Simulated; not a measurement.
System: Nb wire along [111], 4 atoms a period.

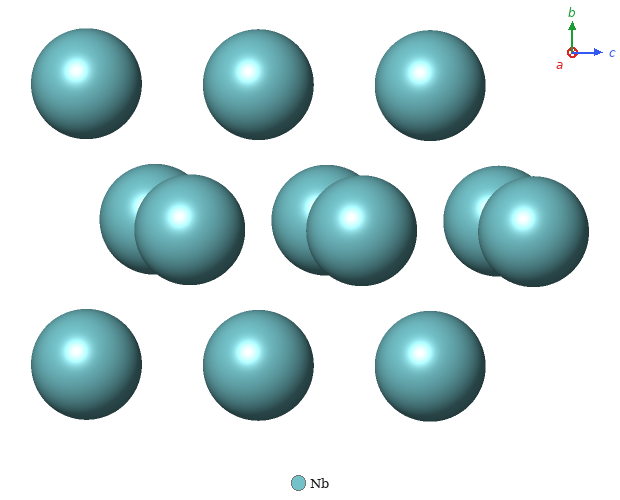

The structure (niobium teal). 1×1×3 cells are drawn.

The cell holds 4 atoms: 4 Nb. Cell: a = 9.141 Å, b = 10.854 Å, c = 2.622 Å, α = 90.0°, β = 90.0°, γ = 90.0°. Vacuum lies along a and b. The structure's axis is c.

```xyz
4
Lattice="9.1410 0.0000 0.0000 0.0000 10.8540 0.0000 0.0000 0.0000 2.6224" Properties=species:S:1:pos:R:3
Nb    3.2367    5.4259    2.5801
Nb    4.5685    7.5616    0.8740
Nb    4.5721    3.2924    0.8743
Nb    5.9038    5.4281    1.7906
```

Level of theory: DFT PBE, plane waves, PAW; bands of a perfect wire; PAW set soft_1. Settings: cutoff 420 eV, 1×1×31 k-mesh, smearing width 0.05 eV, PAW set soft 1.

Question: What does the calculation give for the electronic bands?

An even count of 52 valence electrons could fill 26 bands, but bands overlap in energy here, so the system is a metal. Of the bands kept, 4 cross the Fermi level on this path.

Electronic bands along the path, in eV, zero at the Fermi level:

| point | band 24 | band 25 | band 26 | band 27 | band 28 | band 29 | band 30 | band 31 |
| --- | --- | --- | --- | --- | --- | --- | --- | --- |
| Γ | -1.30 | -1.03 | -0.63 | -0.17 | 0.17 | 0.54 | 1.02 | 1.13 |
| Z | -1.33 | 0.52 | 0.77 | 0.96 | 1.34 | 1.56 | 1.85 | 1.95 |

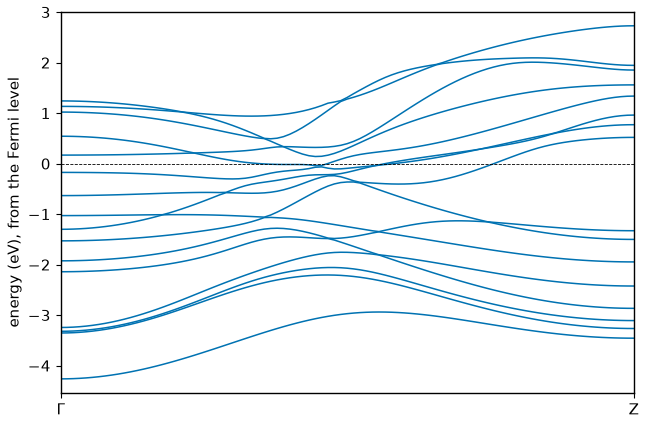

Electronic bands along the path.

The run (SCF, bands and DOS, PBE, Nb, 4 atoms, k-mesh 1×1×31, cutoff 420 eV) took 5.9 s on 4 threads of Arm Neoverse V2, shared host.

[Logs are printed without paths, hosts, clocks, repeated set-up lines and the standing remarks that a program may print on its own settings, such as how far it seeks lower states.]

[Hosts, paths, dates, database ids (printed as entryN), source tags and the programs' standing remarks are cut or masked in the printed files.]
